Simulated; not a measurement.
# States layer by layer in S/Au(111)

The density of states of S/Au(111), projected onto the atoms of each layer (PBE, 6 × 6 k-points in the plane). Symbols along the top name the layers, the dashed line is the Fermi level. The brightest or darkest 1 % of values share one colour.

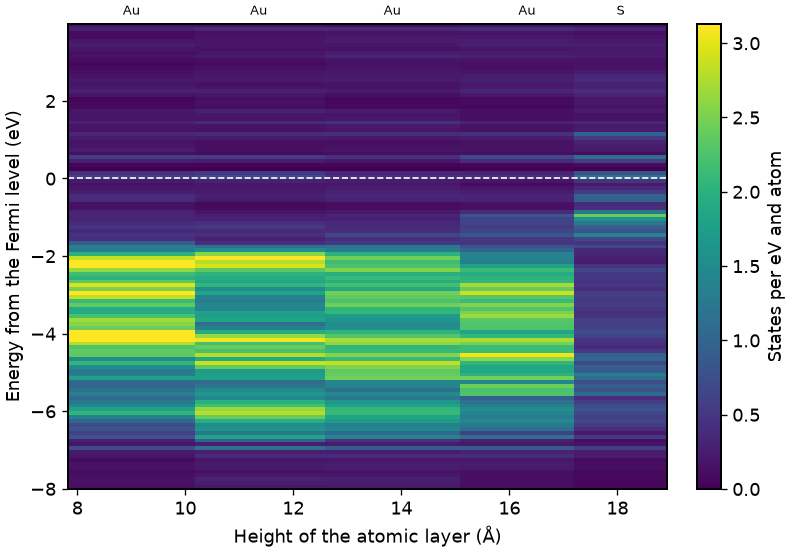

Within 1 eV of the Fermi level the S layer at 18.1 Å (one atom a cell, where full layers have four) has the most states, 0.63 per eV and atom, and the Au layers at 11.4 and 13.8 Å the fewest, 0.21. There is one S atom to 28.8 Å² of surface. S sits on the upper face alone, in fcc hollows; whether it would rather sit elsewhere isn't told here. The lower face is bare. Spin–orbit coupling is left out.

Unless a measurement is named, the values are calculated.

Measured cost: 2.9 min on 4 threads of Arm Neoverse V1, shared host (relaxation of atoms and DOS, PBE, Au16S, 17 atoms, k-mesh 6×6×1, cutoff 420 eV).
